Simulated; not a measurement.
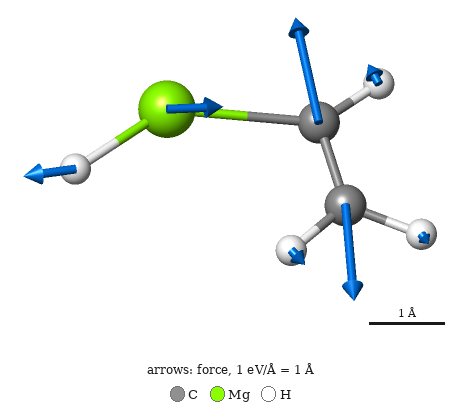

Starting geometry of C2H4Mg with the computed forces as blue arrows. Style: ball-and-stick. Shown at a tilt.

The run was meant to prepare an end point of a later path (torsion) calculation, from a guessed geometry; whether the relaxed structure still is that end point isn't judged here.

All numbers below come from RKS B3LYP/6-31G. (no spin polarisation; force threshold 0.015 eV/Å; at most 40 steps)

Q: Is this structure relaxed? If not, where do the atoms go?

A: It isn't relaxed: the largest force vector, on a C atom, is 1.66 eV/Å. The final displacements have little in common with the starting forces (cosine between the two patterns 0.04). The energy falls by 6.70 kcal/mol in 10 geometry steps. The largest force component goes from 1.4 to 0.00077 eV/Å. The largest move after the best rigid fit is that of an H atom, 0.99 Å. By element the largest moves are H 0.99 Å, C 0.30 Å, Mg 0.28 Å. Some distances before and after: H–Mg 2.658 → 3.208 Å, H–Mg 1.656 → 1.721 Å, C–C 1.325 → 1.351 Å, C–H 1.090 → 1.097 Å. Bond angles that change, for instance: C–Mg–H 139.9° → 178.9°, C–C–Mg 105.0° → 123.9°, Mg–C–H 139.8° → 121.1°.

The B3LYP/6-31G relaxation behind this (7 atoms in its input) took 14 s of wall time on one thread of Arm Neoverse V2. Launch command: `dft run input.yaml --threads 1 --pin off --max-ram 2048MiB --backend cpu --events-out ev --progress --plain --runs-dir out`. The host was shared, and the program was a development build.
